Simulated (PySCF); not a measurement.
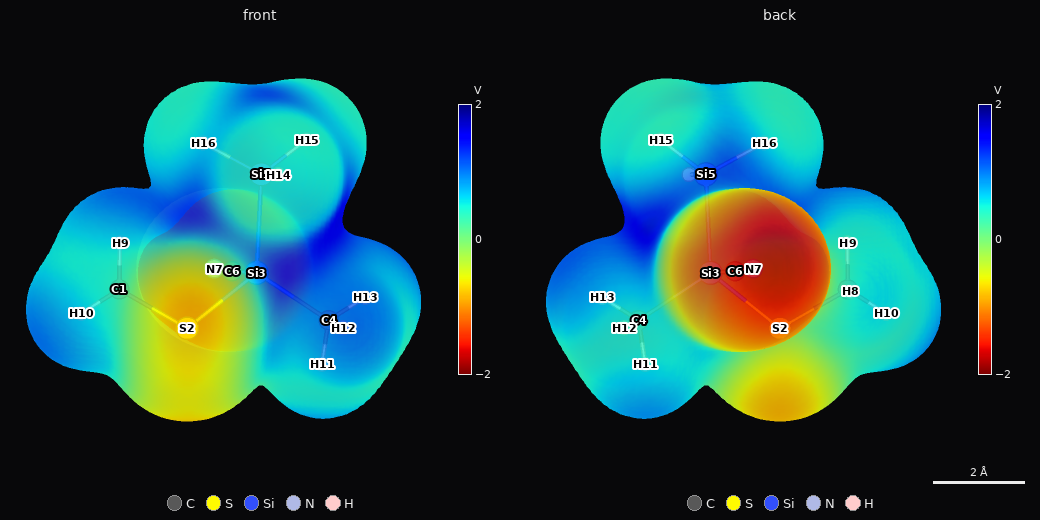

Figure 1: C$_{3}$H$_{9}$NSSi$_{2}$. The electrostatic potential painted on the density surface at 0.002 e/bohr³, seen from the front and from behind; the colour scale runs from red (negative) to blue (positive).

Geometry: GFN2-xTB.

Method: PBE0/pcSseg-1, SCF density, gas phase, non-relativistic (PySCF).

```xyz
16

C     2.5116   -0.6415   -0.1111
S     1.0215   -1.5000   -0.7016
Si   -0.5224   -0.1826    0.0863
C    -2.1300   -1.1920    0.0253
Si   -0.5273    1.9328   -0.8926
C    -0.0695   -0.0420    1.9034
N     0.2761    0.0773    2.9902
H     2.5103   -0.6145    0.9745
H     2.5467    0.3650   -0.5173
H     3.3602   -1.2156   -0.4684
H    -2.0332   -2.1365    0.5544
H    -2.4012   -1.4174   -1.0020
H    -2.9487   -0.6376    0.4741
H    -0.8293    1.8419   -2.3228
H    -1.5415    2.7684   -0.2505
H     0.7690    2.6033   -0.7530
```

**Which sites attract a positive test charge, and which a negative one?**

A positive charge is drawn to the negative regions and a negative charge to the positive ones. The most negative region (about −1.8 V) lies over N7, the most positive (about +1.6 V) over Si3 and Si5. N7 is a likely acceptor of a hydrogen bond.

**What dipole moment does the calculation give?**

Its dipole moment is 3.10 D.

Cost: the PBE0/pcSseg-1 NMR shielding run behind this (16 atoms in its input) took 70 s (wall time) on one thread of Arm Neoverse N1, with a peak memory of 0.76 GiB. The host was shared with other jobs, which can slow a run.
